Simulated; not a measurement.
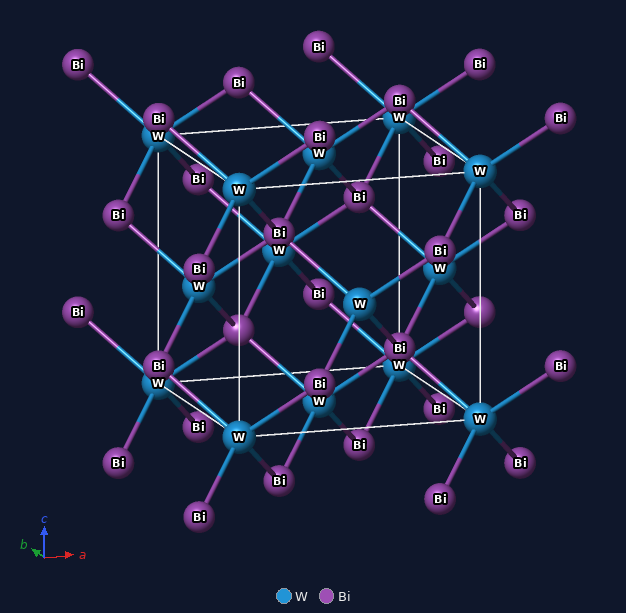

Ball-and-stick drawing of the structure, looking slightly off an axis. The conventional unit cell is drawn as a box. The first bonded neighbours in the surrounding cells are also shown.

BiW, zinc blende (sphalerite type), space group F-43m (No. 216), a = 6.337 Å, b = 6.337 Å, c = 6.337 Å, α = 90.00°, β = 90.00°, γ = 90.00°. Provenance: a structure type filled with these elements by a generator (whether the compound takes this form wasn't checked). Earlier steps of the study, as a rule a relaxation of our own, may have changed the cell and positions, so they can lie some per cent off the listed ones. It was run through an electronic-structure code as a DFT input.

This one geometry was computed with an electronic-structure code (DFT, plane waves, PAW) at five levels of theory: PBE with spin-orbit coupling, LDA, r2SCAN, PBE and PBEsol.

**Which level gives the highest pressure at this volume, and what does that say about its equilibrium volume?**

Highest: PBE with spin-orbit coupling (0.4 GPa) and PBE (0.0 GPa), which points to the largest equilibrium volume. Lowest, with the smallest volume: LDA (-4.8 GPa). Levels within 0.5 GPa of each other can't be told apart.

**How does the band gap change with the level of theory?**

All levels give a metal.

**Collect the results in a table.**

| level | cutoff (eV) | k-mesh of the run's cell | gap (eV) | pressure (GPa) |
| --- | --- | --- | --- | --- |
| PBE with spin-orbit coupling | 420 | 10×10×10 | metal | 0.4 |
| LDA | 420 | 10×10×10 | metal | -4.8 |
| r2SCAN | 500 | 10×10×10 | metal | -1.8 |
| PBE | 420 | 10×10×10 | metal | 0.0 |
| PBEsol | 420 | 10×10×10 | metal | -3.1 |

Gaps are taken on the k-mesh, the band path or extra points of each run.

Wall time of the runs with 2 atoms in the input: PBE single point, 2.3 s; LDA single point, 3 s; PBEsol single point, 3 s; r2SCAN single point, 8.5 s; PBE single point with spin-orbit coupling, 18 s. They ran on 2 threads of Arm Neoverse V2. Launch command: `dft run input.yaml --threads 2 --pin off --max-ram 2662MiB --backend cpu --events-out ev --progress --plain --runs-dir out`. The times give a sense of scale, and aren't a controlled comparison. The hosts were shared, so the times are rough. The program was a development build.
